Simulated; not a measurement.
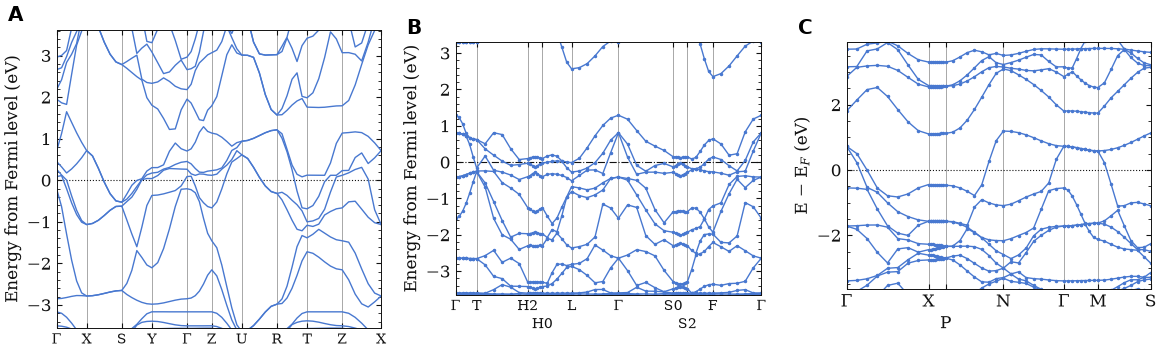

Three computed band structures (energies from the Fermi level, put mid-gap where there is a gap).

Question: Match each plot to its system.
1. LuSe₂O, space group R-3m, 4 atoms in the cell, a structure borrowed from another compound; PBE, the program
2. Y₂BiO₂, space group I4/mmm (No. 139), 5 atoms in the cell, a structure borrowed from another compound; PBE, the program
3. RbSnAu, space group Pmma (No. 51), 6 atoms in the cell, a structure borrowed from another compound; PBE, the program

Answer: A is 3 (RbSnAu: metal, path Γ–X–S–Y–Γ–Z–U–R–T–Z–X); B is 1 (LuSe₂O: metal, path Γ–T–H2–H0–L–Γ–S0–S2–F–Γ); C is 2 (Y₂BiO₂: metal, path Γ–X–P–N–Γ–M–S).

Run times: 3 timed runs behind this (inputs of 4 to 6 atoms) took 36 to 62 s of wall time each, on one thread (processor not recorded). The program was a development build.
